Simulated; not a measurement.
Atomic beryllium (Be); electrons: [He] 2s2. The calculation used the in-house radial solver at this level: non-relativistic Kohn-Sham, exchange-only LDA, spin-polarised, spherical densities, point nucleus.

Wanted: the screened charge −r V(r) of the Kohn-Sham potential.

Close to the nucleus it reaches 3.93, near the nuclear charge 4. It falls through 2, midway between the nuclear and the ionic charge, at r = 0.58 bohr, and stands at 0.02 at the end of the plot (r = 13 bohr); the net charge is 0. The exact potential would level off one unit above the net charge.

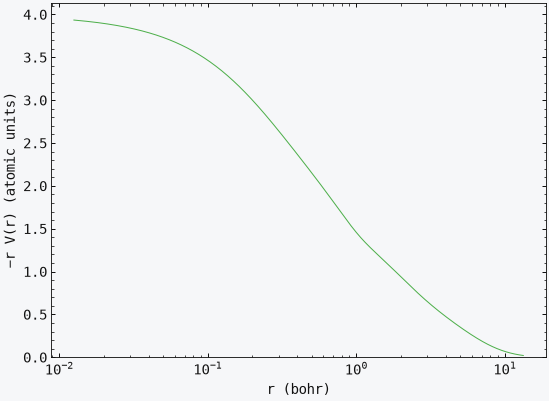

The run behind this needed 2.9 s (wall time) on one thread (processor not recorded).
